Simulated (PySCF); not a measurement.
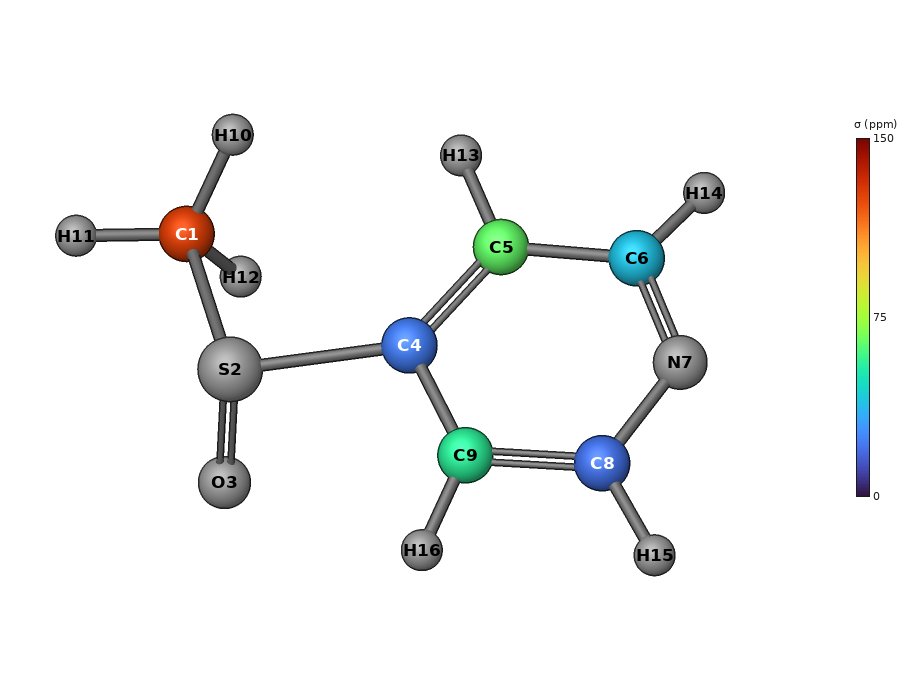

Atoms are coloured by their isotropic NMR shieldings (C only, the others grey). Geometry: a frame of a GFN2-xTB molecular-dynamics simulation, not a minimum. Properties computed with GIAO PBE0/pcSseg-1 NMR shielding, non-relativistic, gas phase (PySCF 2.14.0).

> Which C atom is the most shielded (lowest chemical shift)?

C1 (126.5 ppm).

> Which C atom is the least shielded (highest chemical shift)?

C8 (21.6 ppm).

> How wide is the range of C shifts?

104.9 ppm.

List the isotropic NMR shieldings of the C atoms.

```tsv
atom	σ (ppm)
C1	126.5
C4	23.8
C5	64.7
C6	39.6
C8	21.6
C9	56.1
```

Timing: the PBE0/pcSseg-1 NMR shielding run behind this (16 atoms in its input) took 73 s (wall time) on one thread (processor not recorded).
